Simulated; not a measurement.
# 1T-SrCl2 monolayer: gap against applied field, fitted and tested on a withheld row

System: 1T-SrCl2 monolayer, 2 Cl and 1 Sr in the cell. Cell as run: a = 4.399, b = 4.399, c = 20.828 Å, angles 90.0, 90.0, 120.0°, 3 atoms. From the study “1T-SrCl2 monolayer in a perpendicular field”.

Method: plane-wave DFT, PBE-D3(BJ), built-in PAW; response to a field along the normal, atoms held. Semilocal functionals give gaps that are too small, and excitons are not included. Spin-orbit coupling is left out.

The smaller of the gaps on the path and on the k-mesh, counted as 0 under 0.03 eV; in a wide-gap layer a fall can come from a state in the tilted vacuum.

Results; the value marked ? is withheld:

```csv
applied field (V/Å),gap (eV)
-0.05,5.8568
0,5.8592
0.05,5.8568
0.1,?
0.2,5.8190
0.3,5.7628
```

Q: Fit the rows given and predict the gap at applied field = 0.1 V/Å.

**Law.** A field shifts band edges to first order where they sit on different layers and to second order through mixing, so the gap is fitted as a parabola in the field. In symbols, E_g = c0 + c1 F + c2 F², with gap in eV.

**Fit.** Least squares on 5 rows gives c0 = 5.85968, c1 = 0.015348 and c2 = -1.12208.

```csv
applied field (V/Å),computed,fit,computed − fit
-0.05,5.8568,5.85611,0.00069
0,5.8592,5.85968,-0.00048
0.05,5.8568,5.85764,-0.00084
0.2,5.8190,5.81787,0.00113
0.3,5.7628,5.76330,-0.00050
```

The linear term is 0.0153 eV per V/Å and the quadratic one -1.12 eV per (V/Å)².

**Prediction.** At applied field = 0.1 V/Å the law predicts 5.84999 eV. The computed value is 5.8495 eV, 0.00049 below the prediction (under 0.1 % of it). The row lies between fitted rows, so this is an interpolation. The miss is smaller than the rms residual of the fit, 0.00077.

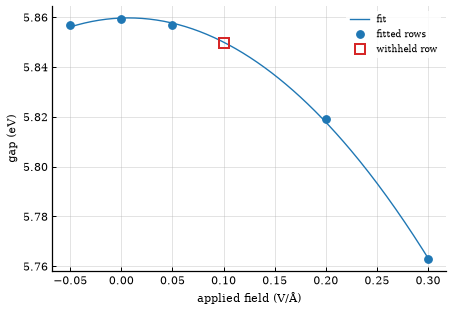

The rows, the fitted law and the withheld row.

Measured cost of this study's runs, whether or not they are used above (PBE-D3(BJ), SrCl2, 3 atoms, k-mesh 12×12×1, cutoff 420 eV):

| run | hardware | runs | wall time |
| --- | --- | --- | --- |
| SCF, bands and DOS | 2 threads of Arm Neoverse V2, shared host | 1 | 36 s |
| SCF and bands | 2 threads of Arm Neoverse V2, overloaded host | 3 | 27 to 31 s each |
| SCF and bands | 2 threads of Arm Neoverse V2, shared host | 1 | 25 s |
| SCF, bands and DOS | 2 threads of Arm Neoverse V2, overloaded host | 1 | 41 s |

[Logs are printed without paths, hosts, clocks, repeated set-up lines and the standing remarks that a program may print on its own settings, such as how far it seeks lower states.]

[Hosts, paths, dates, database ids (printed as entryN), source tags and the programs' standing remarks are cut or masked in the printed files.]

[Maps of the electrostatic potential energy from the program leave out the sawtooth potential of an applied field or a dipole correction, so their vacuum need not be flat; planar profiles and work functions include it.]
